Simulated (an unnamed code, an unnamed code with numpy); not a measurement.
# Carriers in SnTe, part 3 of 3

Wanted: the gap, valleys, effective masses and constant-relaxation-time transport of SnTe.

unnamed code; DFT r2SCAN, scalar-relativistic, plane waves, PAW; PAW set soft_1.

So far, gap on the ground-state mesh (eV): step 2 (a first look on a coarse mesh) 0.0667; step 3 (relaxing the structure) 0.140; step 4 (tight relaxation) 0.139; step 8 (curvature at the band edges) 0.139.

**9. Boltzmann transport at constant relaxation time**

The bands are interpolated by star functions and summed on a fine mesh. With rigid bands and one relaxation time τ, the Seebeck coefficient is free of τ and the conductivities scale with it.

This step: DFT r2SCAN, scalar-relativistic, plane waves, PAW; PAW set soft_1 (unnamed code with numpy post-processing).

This step gave:

- hole density-of-states mass at 300 K: 0.136 m_e, all valleys
- electron density-of-states mass at 300 K: 0.238 m_e, all valleys; rough where light
- gap used: 0.1389 eV

Rigid bands, constant relaxation time; rows that the mesh does not resolve are left out; x, y and z agree. Transport, by row:

```
T (K)  doping (cm^-3, + holes)  mu - E_VBM (eV)  S x (uV/K)  sigma/tau x (1/(Ω m s))  kappa_e/tau x (W/(m K s))  S² sigma/tau x (W/(m K² s))  R_H, B along z (cm³/C)  Lorenz number (1e-8 V²/K²)  conductivity mass (m_e)  minority/majority carriers  mean S with tau ~ 1/DOS (uV/K)
  300                 -1.00e21           0.4127         -89                  1.60e20                    1.07e15                      1.27e12                 -0.0027                        2.22                    0.176                    1.50e-10                           -57.4
  300                 -3.00e20           0.3363      -156.9                  4.55e19                    3.28e14                      1.12e12                 -0.0114                         2.4                    0.186                     9.40e-9                           -20.1
  300                 -1.00e20           0.2879      -193.3                  1.53e19                    1.60e14                      5.73e11                 -0.0442                        3.47                    0.184                     1.80e-7                            29.8
  300                 -3.00e18           0.1468      -245.9                  7.33e17                    8.01e12                      4.43e10                   -2.12                        3.64                    0.115                      0.0014                          -137.3
  300                  1.00e20          -0.3351        44.5                  2.55e19                    2.25e14                      5.06e10                  0.0498                        2.94                     0.11                    3.20e-10                           -21.8
  300                  3.00e20          -0.4484        74.5                  6.08e19                    5.08e14                      3.38e11                   0.013                        2.79                    0.139                    1.30e-12                             -30
  300                  1.00e21          -0.5751        38.5                  1.76e20                    1.16e15                      2.60e11                 0.00331                         2.2                    0.161                    2.90e-15                            23.6
  600                 -1.00e21           0.3934      -153.7                  1.60e20                    2.03e15                      3.78e12                -0.00257                        2.11                    0.176                     2.10e-6                           -70.5
  600                 -3.00e20           0.2965      -235.8                  4.74e19                    6.56e14                      2.64e12                 -0.0101                        2.31                    0.178                     4.60e-5                           -38.5
  600                 -1.00e20            0.226        -304                  1.61e19                    2.84e14                      1.48e12                 -0.0354                        2.94                    0.175                     5.40e-4                           -45.4
  600                 -3.00e19           0.1561      -363.5                  5.12e18                    1.45e14                      6.76e11                  -0.124                        4.73                    0.166                      0.0069                           -63.6
  600                 -1.00e19           0.0986        -343                  2.08e18                    1.45e14                      2.45e11                  -0.159                        11.6                        -                       0.058                            23.2
  600                 -3.00e18           0.0521      -143.3                  1.39e18                    1.72e14                      2.85e10                    0.51                        20.6                        -                        0.32                           138.8
  600                 -1.00e18           0.0321       -23.7                  1.40e18                    1.64e14                       7.83e8                   0.918                        19.6                        -                        0.67                           159.9
  600                  3.00e18          -0.0134       141.5                  2.01e18                    1.17e14                      4.03e10                    1.05                        9.67                        -                         0.3                             150
  600                  1.00e20          -0.2993       112.2                  2.52e19                    4.91e14                      3.18e11                    0.05                        3.24                    0.112                     5.10e-5                           -12.4
  600                  3.00e20          -0.4181       116.5                  6.01e19                    9.60e14                      8.15e11                  0.0134                        2.66                    0.141                     1.70e-6                           -30.2
  600                  1.00e21          -0.5662        71.2                  1.66e20                    2.04e15                      8.38e11                 0.00323                        2.05                     0.17                     2.90e-8                            21.2
  900                 -1.00e21           0.3596      -198.3                  1.58e20                    2.78e15                      6.21e12                -0.00235                        1.96                    0.178                     1.10e-4                           -82.4
  900                 -3.00e20           0.2392      -286.7                  4.77e19                    9.85e14                      3.92e12                -0.00868                        2.29                    0.177                      0.0016                           -54.2
  900                 -1.00e20           0.1457      -347.9                  1.68e19                    6.38e14                      2.03e12                 -0.0228                        4.23                    0.171                       0.016                             6.4
  900                 -3.00e19           0.0585      -287.9                  7.12e18                    8.44e14                      5.90e11                 0.00778                        13.2                        -                        0.13                           106.7
  900                 -1.00e19           0.0083      -130.5                  5.67e18                    9.54e14                      9.66e10                   0.118                        18.7                        -                        0.46                           124.4
  900                 -3.00e18          -0.0144       -47.2                  5.65e18                    9.34e14                      1.26e10                    0.17                        18.4                        -                        0.78                             121
  900                 -1.00e18          -0.0212       -23.4                  5.72e18                    9.20e14                       3.12e9                   0.182                        17.9                        -                        0.92                             119
  900                 -1.00e17          -0.0244       -12.8                  5.75e18                    9.12e14                       9.47e8                   0.187                        17.6                        -                        0.99                             118
  900                  1.00e17          -0.0251       -10.5                  5.76e18                    9.10e14                       6.37e8                   0.188                        17.6                        -                        0.99                           117.7
  900                  1.00e18          -0.0282        -0.2                  5.81e18                    9.02e14                       322000                   0.192                        17.3                        -                        0.92                           116.6
  900                  3.00e18          -0.0354        21.7                  5.94e18                    8.81e14                       2.80e9                     0.2                        16.5                        -                        0.78                           113.9
  900                  1.00e19          -0.0605        85.3                  6.62e18                    7.96e14                      4.81e10                   0.208                        13.4                        -                        0.43                           102.3
  900                  3.00e19          -0.1245       160.5                  9.94e18                    6.30e14                      2.56e11                   0.151                        7.04                        -                         0.1                            68.7
  900                  1.00e20           -0.247       170.5                  2.35e19                    7.57e14                      6.82e11                  0.0501                        3.59                    0.121                      0.0069                              14
  900                  3.00e20           -0.378       151.4                  5.70e19                    1.31e15                      1.31e12                  0.0137                        2.56                    0.148                     4.30e-4                             -17
  900                  1.00e21          -0.5478        98.8                  1.55e20                    2.81e15                      1.51e12                 0.00311                        2.01                    0.182                     1.40e-5                             9.3
```

Mean of the diagonal. The Seebeck coefficient by p-type doping:

```
p-type doping (cm^-3)  300 K (μV/K)  600 K (μV/K)  900 K (μV/K)
               1.0e17             -             -         -10.5
               1.0e18             -             -          -0.2
               3.0e18             -           142          21.7
               1.0e19             -             -          85.3
               3.0e19             -             -           160
               1.0e20          44.5           112           170
               3.0e20          74.5           116           151
               1.0e21          38.5          71.2          98.8
```

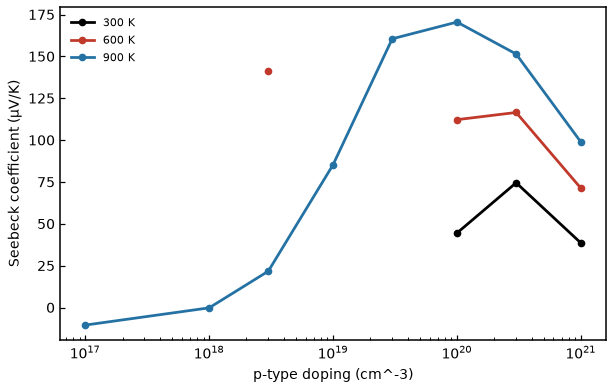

Seebeck coefficient against p-type doping.

The density of states has structure finer than the step of the table below, so its rows give means over 0.2 eV, whole bins alone (the curve runs from -1.5 to 1.62 eV). Peaks (eV: height): -1.12: 2.54, 0.78: 2.10.

The density of states by energy, zero at the valence-band maximum; means over each step:

```
energy (eV)  density of states (states/eV/cell)
       -1.4                               0.971
       -1.2                                1.54
       -1.0                                1.22
       -0.8                               0.700
       -0.6                               0.469
       -0.4                               0.140
       -0.2                              0.0204
        0.0                             0.00250
        0.2                              0.0185
        0.4                               0.676
        0.6                                1.66
        0.8                                1.84
        1.0                                1.43
        1.2                                1.26
        1.4                                1.17
```

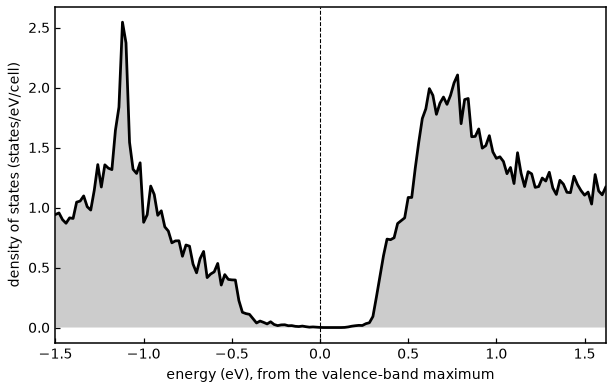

Density of states, plotted against energy.

The hot, lightly doped rows show conduction by both carriers. Its onset is set by the gap, which a semilocal level does not get right.

Settings: bands on 16×16×16 points, 940 star functions (5 a point), sums on 99×99×99; no shift of the gap.

The thermal density-of-states mass of electrons, 0.24 mₑ, agrees with 0.25 mₑ from the curvature and the valley count.

**10. What came out**

| Item | Value |
| --- | --- |
| gap | 0.139 eV, direct |
| valence-band maximum | L |
| conduction-band minimum | L |
| electron masses (mₑ) | 0.0672, 0.119, 0.119 |
| electron valleys | 4 |
| hole masses (mₑ) | 0.0186, 0.0186, 0.069 |
| hole valleys | 4 |

SnTe has a direct gap of 0.14 eV at this level, from L to L, with conductivity masses of 0.095 mₑ (from the curvature) for electrons and 0.025 mₑ for holes. The conduction valley is anisotropic: its heaviest mass is 1.8 times its lightest. It turns non-parabolic quickly (13 per eV), so the mass rises with filling. A second conduction valley lies only 0.089 eV higher and fills at high doping or temperature. At 1e20 cm⁻³ and 300 K the power factor over τ is larger for electrons, by a factor of 11; equal relaxation times are assumed, which favours heavy bands. At low doping and high temperature, carriers excited across this gap cut the Seebeck coefficient and raise the Lorenz number. Semilocal functionals usually give gaps that are too small, and light masses that are too light along with them. Spin–orbit coupling is left out, which can shift and split bands of the heavier elements. The PAW files were made for PBE, whichever functional acts on the valence electrons.

Wall times in the study that this comes from, which may hold more runs than are used here (unnamed code, r2SCAN, SnTe, 2 atoms, cutoff 500 eV), all on 4 threads of Intel Xeon at 2.50GHz (Skylake/Cascade Lake), shared host:

| run | k-mesh | dense mesh | runs | wall time |
| --- | --- | --- | --- | --- |
| SCF | 6×6×6 | – | 1 | 3.2 s |
| cell relaxation | 8×8×8 | – | 2 | 12 to 15 s each |
| SCF, dense-mesh levels and bands, from a saved state | 8×8×8 | 16×16×16 | 1 | 11 s |
| SCF and states at listed k-points, from a saved state | 8×8×8 | – | 3 | 4.2 to 12 s each |

Each time is that of one step. Some steps read the files of earlier runs, which need not all be listed here.

[Launcher and loader lines and one remark on files are left out of these logs.]

[Logs are printed without paths, hosts, clocks, repeated set-up lines and the standing remarks that a program may print on its own settings, such as how far it seeks lower states.]

[Hosts, paths, dates, database ids (printed as entryN), source tags and the programs' standing remarks are cut or masked in the printed files.]
